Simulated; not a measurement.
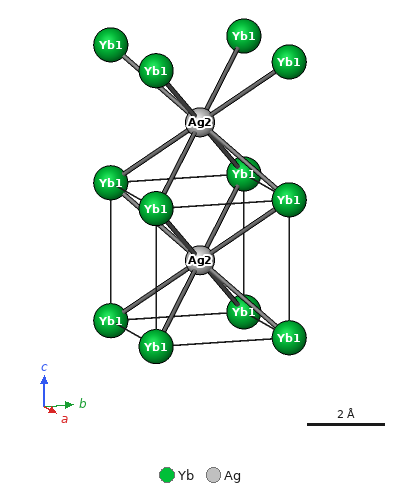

Figure 1. The structure as given in the input (ball-and-stick view of the cell of the calculation, repeated 1 × 1 × 2, seen slightly off an axis; atoms are numbered from 1 in the order of the input). An atom can appear more than once, as a periodic image. Near neighbours in the periodic cell (some may lie outside the picture): Yb has 8 Ag at 3.19 Å; Ag has 8 Yb at 3.19 Å.

**Run report: YbAg, single-point calculation**

YbAg (2 atoms in the cell), computed with DFT PBE, scalar-relativistic, plane waves, PAW, no spin polarisation.

It belongs to a series of runs on one base structure; here: bands on a fine mesh, Fermi surface. Figures and captions count atoms from 1; the log counts them from 0 in places.

The input:
```yaml
crystal:
  lattice:
    - [3.6786991306, 0.0, 0.0]
    - [0.0, 3.6786991306, 0.0]
    - [0.0, 0.0, 3.6786991306]
  atoms:
    - { symbol: Yb, position: [0.0, 0.0, 0.0] }
    - { symbol: Ag, position: [0.5, 0.5, 0.5] }
basis:
  ecutwfc: 420
  ecutrho_ratio: 4
kpoints:
  mp_grid: { grid: [10, 10, 10] }
hamiltonian:
  xc: pbe
scf:
  occupations: { method: gaussian, width: 0.05 }
output:
  forces: true
  stress: true
  eigenvalues: true
  eigenstates:
    nscf_kmesh: { grid: [16, 16, 16] }
    de_dk: true
    e_range: [-2.5, 2.5]
  write_density: true
  write_potential: true
  elf: true
  volumetric_format: npy
```

Launch command:
```bash
dft run input.yaml --threads 4 --pin off --max-ram 9216MiB --backend cpu --events-out ev --progress --plain --runs-dir out
```

The program's output:
```
Engine: dft, aarch64-unknown-linux-gnu
Pseudopotentials: kind: paw
Pseudopotential: Yb, paw, valence charge 24, recommended cutoff 420 eV (normal), Yb.paw
Pseudopotential: Ag, paw, valence charge 19, recommended cutoff 420 eV (normal), Ag.paw
Functional definition: PBE
  parameter kappa = 0.804
  parameter beta = 0.06672455060314922
  exchange = pbe_x(kappa = kappa, mu = beta*pi^2/3)
  correlation = pbe_c(beta = beta)
Crystal: 2 atoms, lattice volume = 49.783 Å³
Basis set: ecut = 420 eV, 949 PW (Γ), exchange–correlation on 50×50×50 points (8 copies of the dense FFT grid, shifted against one another)
Bands: 26, of which v1, the nominal top of the filled ones, is band 22 counted from 1 (21 counted from 0)
Symmetry: 48 space group operations
Space group: Pm-3m (ITA 221), of the structure as read, at distance tolerance 3.7e-5 Å
k-points: 56 of 1000
Non-local potential: Yb, projectors of the file, l = 0: 3, l = 1: 2, l = 2: 2, l = 3: 3
Non-local potential: Ag, projectors of the file, l = 0: 3, l = 1: 2, l = 2: 2, l = 3: 1
PAW form: soft (Blöchl's): semilocal exchange-correlation on the pseudo side does not see the compensation charge
PAW one-centre angular grid: Yb, 590 points (default); XC on 64 Gauss nodes
PAW one-centre angular grid: Ag, 590 points (default); XC on 64 Gauss nodes
Initial density: superposition of atomic densities (neutral atoms: chi_scale 0, normalization atom), corrected by the library's trained network
Initial wavefunctions: pseudopotential atomic-orbital guess
Functional: x = pbe(κ = 0.804, μ = 0.2195149727645171), c = pbe(β = 0.06672455060314922)
SCF iter   1: F=—  HF=-21386.245719 eV  |F-HF|=—  |Δ(HF+E_count)|=         —  Δρ=1.42e-2  dr2=9.37e-2  ethr=1.77e-3  ⟨swp⟩=5.4  Hψ=6719  notcnv=0
preconditioner: auto → Kerker (q_TF=auto, 2.662 Å⁻¹)  [metal: Δε(μ)=0.036 eV  Ē_g=9.089 eV  σ=0.050 eV  W_gap=0.36  n_scr=18 (ndim 8)  ℏωp=30.2 eV  f_vac=0.000  D(μ)=2.51/eV (n_scr^D=26)]
SCF iter   2: F=—  HF=-21386.235509 eV  |F-HF|=—  |Δ(HF+E_count)|=   1.02e-2  Δρ=4.93e-3  dr2=1.29e-2  ethr=2.18e-4  ⟨swp⟩=2.0  Hψ=2356  notcnv=0  defer=7
SCF iter   3: F=—  HF=-21386.233664 eV  |F-HF|=—  |Δ(HF+E_count)|=   1.85e-3  Δρ=2.08e-3  dr2=2.83e-3  ethr=2.99e-5  ⟨swp⟩=1.8  Hψ=1628  notcnv=0  defer=9
SCF iter   4: F=—  HF=-21386.233113 eV  |F-HF|=—  |Δ(HF+E_count)|=   5.51e-4  Δρ=4.43e-4  dr2=5.51e-5  ethr=6.58e-6  ⟨swp⟩=2.2  Hψ=2005  notcnv=0  defer=8
SCF iter   5: F=—  HF=-21386.233175 eV  |F-HF|=—  |Δ(HF+E_count)|=   6.20e-5  Δρ=2.68e-4  dr2=3.77e-5  ethr=1.28e-7  ⟨swp⟩=2.0  Hψ=2583  notcnv=0  defer=10
SCF iter   6: F=—  HF=-21386.233145 eV  |F-HF|=—  |Δ(HF+E_count)|=   2.99e-5  Δρ=4.85e-5  dr2=1.07e-6  ethr=8.78e-8  ⟨swp⟩=2.0  Hψ=1881  notcnv=0  defer=9
SCF iter   7: F=—  HF=-21386.233153 eV  |F-HF|=—  |Δ(HF+E_count)|=   7.84e-6  Δρ=5.39e-5  dr2=1.40e-6  ethr=2.49e-9  ⟨swp⟩=2.1  Hψ=2529  notcnv=0  defer=9
SCF iter   8: F=—  HF=-21386.233152 eV  |F-HF|=—  |Δ(HF+E_count)|=   4.68e-7  Δρ=7.21e-6  dr2=2.74e-8  ethr=2.49e-9  ⟨swp⟩=2.0  Hψ=1876  notcnv=0  defer=9
SCF iter   9: F=—  HF=-21386.233152 eV  |F-HF|=—  |Δ(HF+E_count)|=   5.96e-9  Δρ=2.96e-6  dr2=3.64e-9  ethr=6.38e-11  ⟨swp⟩=2.0  Hψ=2563  notcnv=0  defer=9
SCF iter  10: F=—  HF=-21386.233152 eV  |F-HF|=—  |Δ(HF+E_count)|=  2.62e-10  Δρ=2.68e-7  dr2=2.77e-11  ethr=8.47e-12  ⟨swp⟩=2.4  Hψ=2487  notcnv=0  defer=9
SCF iter  11: F=-21386.233152 eV  HF=-21386.233152 eV  |F-HF|=1.09e-11  |Δ(HF+E_count)|=    0.00e0  Δρ=1.32e-7  dr2=8.00e-12  ethr=1.00e-12  ⟨swp⟩=8.7  Hψ=8345  notcnv=0
SCF 1 converged in 11 iterations: F = -21386.233152 eV  dr2 = 8.00e-12
  greatest PAW one-centre occupation: 1.001 electrons in one spin orbital (limit 2), on the Ag atom at site 1 (counted from 0), in its partial waves of l = 0
```

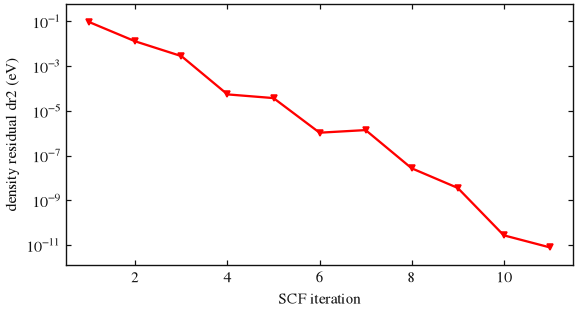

Figure 2. Convergence of the self-consistent field: density residual dr2 against the SCF iteration. The residual falls almost steadily, with no more than small rises.

```
NSCF: frozen V_eff on 165 k-points
SCF converged after 11 iterations
Free energy (F): -21386.233152 eV
Harris-Foulkes:  -21386.233152 eV  (|F-HF|=1.09e-11)
Internal energy: -21386.230008 eV  (E = F + TS)
E sigma→0 (E₀):  -21386.231580 eV
Entropy (-TS):   -0.003145 eV (-1.572 meV/atom)
Fermi energy:    13.728208 eV
--- Per-component energies (eV) ---
  E_band       = -235.079325
  E_kinetic    = 882.552717
  E_local      = -8302.827222  (includes V_loc(G=0)·N_el)
  E_nonlocal   = 626.900085
  E_hartree    = 3644.939070
  E_xc         = -349.052052
  E_vxc        = -439.344660  (∫ρ·V_xc dr)
  E_paw        = -11254.121733  (= ΣΔE_a)
  E_vpaw       = -292.238915  (= ΣTr[D̂ρ^β])
  E_aug_tail   = 0.000308  (compensation charges beyond the density's cutoff)
  E_ewald      = -6634.621181
  E_smearing   = -0.003145  (= −TS)
  E_closure    = -0.000000  (closes the sum)
  Σ components = -21386.233152   (vs F -21386.233152, Δ=0.00e0)
--- Forces (eV/Å), atoms counted from 1 ---
  atom   1  Yb    -0.00000000     0.00000000     0.00000000
  atom   2  Ag     0.00000000    -0.00000000    -0.00000000
  max |Σ_I F_I| component: 9.91e-29 eV/Å
--- Stress (GPa, compression-positive) ---
       -0.616963       0.000000       0.000000
        0.000000      -0.616963       0.000000
        0.000000       0.000000      -0.616963
  P = ⅓ Tr σ = -0.6170 GPa (-6.170 kbar)
--- Band table (eV; the first three rows and the last of 56) ---
  k-point 0: bands = ["-78.6411", "-42.0973", "-42.0973", "-42.0973", "-37.7711", "-10.0569", "-10.0569", "-10.0569", "7.4384", "8.5115", "8.5115", "9.1769", "9.1769", "9.1769", "13.4016", "13.4016", "13.4016", "13.4043", "13.4043", "13.4043", "13.4396", "15.5002", "15.5002", "19.6251", "19.6251", "19.6251"]
  k-point 1: bands = ["-78.6410", "-42.0977", "-42.0973", "-42.0973", "-37.7704", "-10.0773", "-10.0554", "-10.0554", "7.5878", "8.5290", "8.5606", "9.1635", "9.1635", "9.1818", "13.3950", "13.4022", "13.4050", "13.4050", "13.4098", "13.4098", "13.4416", "15.4016", "15.4830", "18.6518", "18.6518", "19.1736"]
  k-point 2: bands = ["-78.6410", "-42.0986", "-42.0972", "-42.0972", "-37.7688", "-10.1304", "-10.0516", "-10.0516", "8.0140", "8.5754", "8.7031", "9.1290", "9.1290", "9.1947", "13.3686", "13.4041", "13.4136", "13.4136", "13.4253", "13.4253", "13.4470", "14.8733", "15.4365", "17.7793", "17.7793", "18.7718"]
  k-point 55: bands = ["-78.6407", "-42.1003", "-42.1003", "-42.1003", "-37.7526", "-10.2153", "-10.2153", "-10.2153", "8.7935", "8.7935", "8.7935", "9.5488", "9.5488", "13.1769", "13.1769", "13.1769", "13.2192", "13.4017", "13.4017", "13.4017", "13.4555", "13.4555", "13.4555", "16.1285", "19.7542", "19.7542"]
--- Fermi surface from the table of eigenstates, both spin states counted (twice the sheets' area in a run without spin) ---
  How far the three rows differ hints at the mesh's error and does not bound it.
  reading                E - E_F (eV)   area (Å⁻²)  resistivity times mean free path along x, y, z (Ω·m²), under one mean free path over the surface
  by tetrahedra               -0.0029       34.287  8.9164e-16  8.9164e-16  8.9164e-16
  by the states' slopes       -0.0362       29.409  1.0395e-15  1.0395e-15  1.0395e-15
  on every second point        0.0257       35.163  8.6943e-16  8.6943e-16  8.6943e-16
```

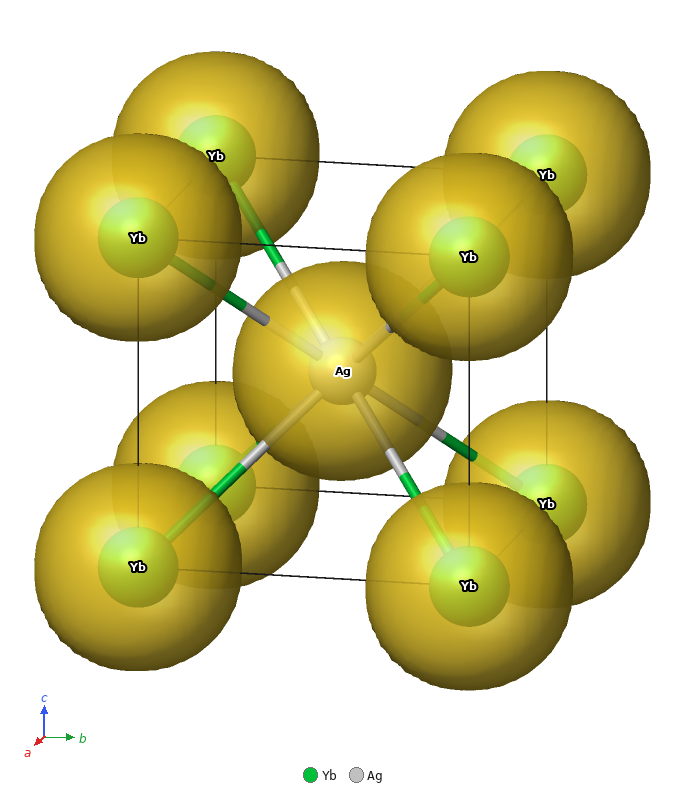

Figure 3. Isosurface of the valence charge density (pseudo) at 0.3 e/Å³ (yellow), seen slightly off an axis. Sticks mark near contacts. The outline is the cell set on symmetry axes. At this value the density breaks into separate islands; it holds about 90 % of the electrons treated as valence (semicore included). It is pinched off along the Yb–Ag (3.19 Å) contacts. On the grid the lowest density along these lines, outside the cores, is 0.13 e/Å³ (Yb–Ag, 3.19 Å). The fields are those of the smooth PAW valence density.

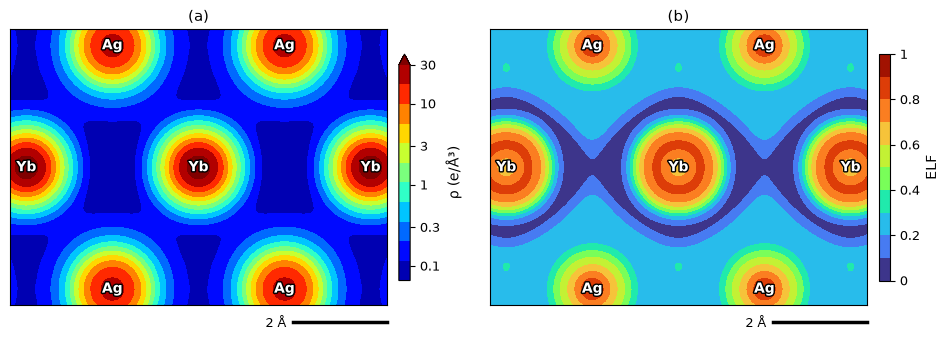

Figure 4. (a) valence electron density; (b) electron localisation function on the (110) plane of the conventional cell. Atoms in the plane: Yb and Ag. Yb–Ag (3.19 Å): ρ is about 0.14 e/Å³ halfway; the ELF is about 0.15 at the midpoint (no shared electron pair). Away from the nuclei the density in this plane falls to 0.07 e/Å³ at its lowest. The strong features right at Yb and Ag lie inside the PAW spheres (semicore, d or f shells) and say nothing about bonding.

Results in brief:

- outcome: converged
- space group (tolerance 0.01 Å): Pm-3m (221)
- electrons treated: 43
- free energy: −21386.2332 eV
- Fermi energy: 13.728 eV
- gap on the k-point mesh: none (metallic)
- pressure: −0.62 GPa
- largest force (length of the vector): under 0.001 eV/Å
- hardware: 4 threads of Arm Neoverse V1, 112 GiB of memory available, shared host
- wall time: 4.3 s (CPU time 16 s)
- peak memory: 0.41 GiB
